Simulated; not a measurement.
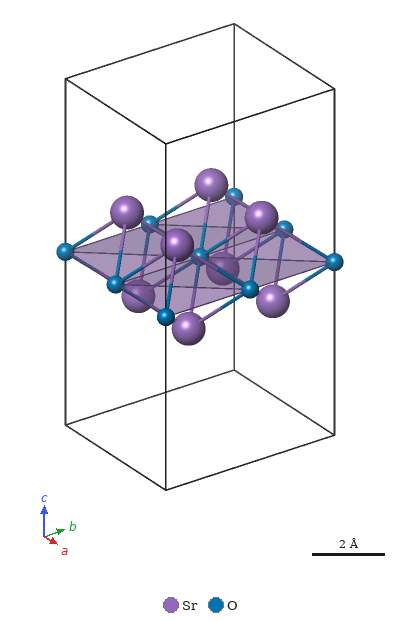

Figure 1. The input geometry (polyhedral view of the 2 × 2 repeat of the cell, with the vacuum cut short, seen slightly off an axis; polyhedra are completed across the faces of the cell).

# Sr2O: single-point calculation

System: Sr2O (3 atoms in the cell).
Method: DFT, PBE, plane waves, PAW, no spin polarisation.

The structure was made by a generator, so it may or may not be a known phase.

**Input**
```yaml
crystal:
  lattice:
    - [3.7892870354, -2.8e-09, 0.0]
    - [-1.8946435153, 3.2816188363, 0.0]
    - [0.0, 0.0, 30.0011476]
  atoms:
    - { symbol: Sr, position: [0.3333333333, 0.6666666667, 0.2501430578] }
    - { symbol: Sr, position: [0.6666666667, 0.3333333333, 0.349833991] }
    - { symbol: O, position: [0.0, 0.0, 0.2999885244] }
  periodic: [true, true, false]
basis:
  ecutwfc: 420
  ecutrho_ratio: 6
  xc_grid: 4
kpoints:
  mp_grid: { grid: [12, 12, 1] }
hamiltonian:
  xc: pbe
scf:
  occupations: { method: gaussian, width: 0.1 }
output:
  forces: true
  eigenvalues: true
  stress: true
```

Hardware: 1 thread of Intel Xeon (Granite Rapids), 16 GiB of memory available, shared host.

Command:
```bash
dft run input.yaml --threads 1 --pin off --max-ram 2048MiB --backend cpu --events-out ev --progress --plain --runs-dir out
```

**Log**
```
Engine: dft, x86_64-unknown-linux-gnu
Pseudopotentials: kind: paw
Pseudopotential: Sr, paw, valence charge 10, recommended cutoff 420 eV (normal), Sr.paw
Pseudopotential: O, paw, valence charge 6, recommended cutoff 420 eV (normal), O.paw
Functional definition: PBE
  parameter kappa = 0.804
  parameter beta = 0.06672455060314922
  exchange = pbe_x(kappa = kappa, mu = beta*pi^2/3)
  correlation = pbe_c(beta = beta)
Crystal: 3 atoms, lattice volume = 373.064 Å³
Basis set: ecut = 420 eV, 7301 PW (Γ), exchange–correlation on 128×128×1000 points (64 copies of the dense FFT grid, shifted against one another)
Bands: 17, of which v1, the nominal top of the filled ones, is band 13 counted from 1 (12 counted from 0)
Symmetry: 12 space group operations
Space group: P-3m1 (ITA 164), of the structure as read, at distance tolerance 7.2e-5 Å
k-points: 19 of 144
Non-local potential: Sr, projectors of the file, l = 0: 3, l = 1: 2, l = 2: 2
Non-local potential: O, projectors of the file, l = 0: 2, l = 1: 2, l = 2: 1
PAW form: soft (Blöchl's): semilocal exchange-correlation on the pseudo side does not see the compensation charge
PAW one-centre angular grid: Sr, 110 points (default); XC on 64 Gauss nodes
PAW one-centre angular grid: O, 110 points (default); XC on 64 Gauss nodes
Initial density: superposition of atomic densities (neutral atoms: chi_scale 0, normalization atom), corrected by the library's trained network
Initial wavefunctions: pseudopotential atomic-orbital guess
Functional: x = pbe(κ = 0.804, μ = 0.2195149727645171), c = pbe(β = 0.06672455060314922)
SCF iter   1: F=—  HF=-7657.518281 eV  |F-HF|=—  |Δ(HF+E_count)|=         —  Δρ=1.51e-3  dr2=1.37e-2  ethr=1.77e-3  ⟨swp⟩=18.3  Hψ=3845  notcnv=0
preconditioner: auto → LDOS  [metal: Δε(μ)=0.090 eV  Ē_g=4.677 eV  σ=0.100 eV  W_gap=0.45  n_scr=16 (ndim 8)  ℏωp=5.4 eV  f_vac=0.698  D(μ)=3.01/eV (n_scr^D=10)  β→1.0]
SCF iter   2: F=—  HF=-7657.521807 eV  |F-HF|=—  |Δ(HF+E_count)|=   3.53e-3  Δρ=1.11e-3  dr2=5.57e-3  ethr=5.29e-5  ⟨swp⟩=3.5  Hψ=954  notcnv=0  defer=2
SCF iter   3: F=—  HF=-7657.521096 eV  |F-HF|=—  |Δ(HF+E_count)|=   7.11e-4  Δρ=6.39e-4  dr2=1.36e-3  ethr=2.14e-5  ⟨swp⟩=2.9  Hψ=604  notcnv=0  defer=2
SCF iter   4: F=—  HF=-7657.521008 eV  |F-HF|=—  |Δ(HF+E_count)|=   8.87e-5  Δρ=1.81e-4  dr2=1.81e-4  ethr=5.23e-6  ⟨swp⟩=2.9  Hψ=550  notcnv=0  defer=2
SCF iter   5: F=—  HF=-7657.521034 eV  |F-HF|=—  |Δ(HF+E_count)|=   2.70e-5  Δρ=4.63e-5  dr2=1.42e-5  ethr=6.97e-7  ⟨swp⟩=2.9  Hψ=591  notcnv=0  defer=2
SCF iter   6: F=—  HF=-7657.521180 eV  |F-HF|=—  |Δ(HF+E_count)|=   1.46e-4  Δρ=1.32e-5  dr2=9.92e-7  ethr=5.47e-8  ⟨swp⟩=3.1  Hψ=650  notcnv=0  defer=2
SCF iter   7: F=-7657.521181 eV  HF=-7657.521181 eV  |F-HF|=8.89e-8  |Δ(HF+E_count)|=   9.86e-7  Δρ=2.94e-6  dr2=5.77e-8  ethr=3.85e-10  ⟨swp⟩=11.8  Hψ=2811  notcnv=0
SCF 1 converged in 7 iterations: F = -7657.521181 eV  dr2 = 5.77e-8
  greatest PAW one-centre occupation: 0.988 electrons in one spin orbital (limit 2), on the Sr atom at site 1 (counted from 0), in its partial waves of l = 0
SCF converged after 7 iterations
Free energy (F): -7657.521181 eV
Harris-Foulkes:  -7657.521181 eV  (|F-HF|=8.89e-8)
Internal energy: -7657.506447 eV  (E = F + TS)
E sigma→0 (E₀):  -7657.513814 eV
Entropy (-TS):   -0.014735 eV (-4.912 meV/atom)
Fermi energy:    -3.446546 eV
--- Per-component energies (eV) ---
  E_band       = -519.079104
  E_kinetic    = 662.365544
  E_local      = -30513.310696  (includes V_loc(G=0)·N_el)
  E_nonlocal   = 452.855031
  E_hartree    = 14706.049153
  E_xc         = -419.459679
  E_vxc        = -416.925915  (∫ρ·V_xc dr)
  E_paw        = -5546.735089  (= ΣΔE_a)
  E_vpaw       = -116.167493  (= ΣTr[D̂ρ^β])
  E_aug_tail   = 0.000517  (compensation charges beyond the density's cutoff)
  E_ewald      = 13000.728773
  E_smearing   = -0.014735  (= −TS)
  E_closure    = -0.000000  (closes the sum)
  Σ components = -7657.521181   (vs F -7657.521181, Δ=0.00e0)
--- Forces (eV/Å), atoms counted from 1 ---
  atom   1  Sr    -0.00000000     0.00000000     0.00046417
  atom   2  Sr     0.00000000    -0.00000000    -0.00046417
  atom   3  O      0.00000000     0.00000000     0.00000000
  max |Σ_I F_I| component: 1.85e-17 eV/Å
--- 2D stress c σ (N/m, compression-positive) ---
       -0.008717      -0.000000       0.000000
        0.000000      -0.008717       0.000000
        0.000000       0.000000       0.000000
  P = ½ c Tr σ = -0.0087 N/m
--- Band table (eV; the first three rows and the last of 19) ---
  k-point 0: bands = ["-39.8510", "-39.8008", "-22.9335", "-21.7259", "-21.6361", "-21.6361", "-21.5956", "-21.5956", "-20.7786", "-8.3028", "-7.4932", "-7.4932", "-5.4620", "-4.2330", "-2.2200", "-2.0564", "-0.8823"]
  k-point 1: bands = ["-39.8469", "-39.7984", "-22.9260", "-21.7366", "-21.6691", "-21.6485", "-21.6399", "-21.5993", "-20.7553", "-8.2312", "-7.5823", "-7.4909", "-5.2596", "-4.2093", "-2.1563", "-2.1125", "-0.9722"]
  k-point 2: bands = ["-39.8357", "-39.7918", "-22.9113", "-21.8205", "-21.7404", "-21.6931", "-21.6796", "-21.6121", "-20.7170", "-8.0578", "-7.7546", "-7.4870", "-4.7729", "-4.1048", "-2.4016", "-1.8144", "-1.2216"]
  k-point 18: bands = ["-39.7710", "-39.7710", "-22.9074", "-22.0441", "-22.0441", "-21.9155", "-21.7567", "-21.7567", "-20.6900", "-7.8433", "-7.8433", "-7.4984", "-2.6338", "-2.6338", "-2.3238", "-1.8157", "-0.9483"]
```

**Summary**

| quantity | value |
| --- | --- |
| outcome | converged |
| electrons treated | 26 |
| free energy | −7657.5212 eV |
| Fermi energy | −3.447 eV |
| gap on the k-point mesh | none (metallic) |
| largest force (length of the vector) | under 0.001 eV/Å |
| wall time | 7.6 s |
| peak memory | 1.3 GiB |

**Notes**

Settings chosen away from the usual ones: basis.ecutrho_ratio set to 6; basis.xc_grid set to 4.
